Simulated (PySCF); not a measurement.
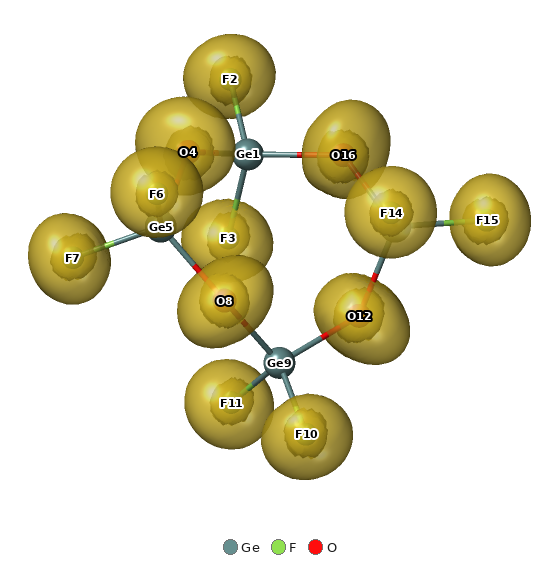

Figure. F8Ge4O4 (cyclo-(F2GeO)4). Isosurface of the ELF at 0.75 (yellow), seen at a tilt. Only the valence region is drawn (cores and ρ < 0.01 e/Å³ removed).

Geometry: PBE0-D3(BJ)/def2-SVP.

All numbers below come from wB97X-D/def2-SVPD, SCF density, gas phase (PySCF 2.14.0).

Input file:

```
{"job": {"kind": "uv", "xc": "wB97X-D", "basis": "def2-SVPD", "ip": false, "nstates": 15}, "charge": 0, "multiplicity": 1}
Ge     1.531980     1.225798    -0.711116
F      2.766112     2.244376    -1.271857
F      0.943584     0.225925    -1.980408
O      0.173879     2.172793    -0.181843
Ge    -1.492359     1.680469    -0.036989
F     -2.130215     2.416982     1.355995
F     -2.389181     2.215785    -1.381762
O     -1.642975    -0.032236     0.134039
Ge    -1.239052    -1.630104    -0.396551
F     -2.367264    -2.700138     0.293669
F     -1.340382    -1.805664    -2.085535
O      0.367297    -2.029778     0.146427
Ge     1.428932    -1.218779     1.261801
F      0.526984    -0.712722     2.621632
F      2.661277    -2.272142     1.766771
O      2.167020     0.185485     0.532138
```

Command:

```sh
OMP_NUM_THREADS=2 python probes_run.py task.json out
```

Question: Identify the bonds, lone pairs and shells in this picture.

Answer: At this value the surface marks out eight regions wrapped around F (the valence shell of each) and four regions wrapped around O (the valence shell of each).

Values along some short contacts:
Ge–F (1.70 Å): the ELF peaks at about 0.80 in the valence shell of F, 0.5 Å from its nucleus, and is about 0.25 at the midpoint. Ge–O (1.73 Å): the ELF peaks at about 0.85 in the valence shell of O, 0.6 Å from its nucleus, and is about 0.25 at the midpoint.

The TDDFT wB97X-D/def2-SVPD run behind this (16 atoms in its input) took 4.7 min of wall time on 2 threads of Intel Xeon 6975P-C, with a peak memory of 3.8 GiB. The host was shared, so the time is rough.
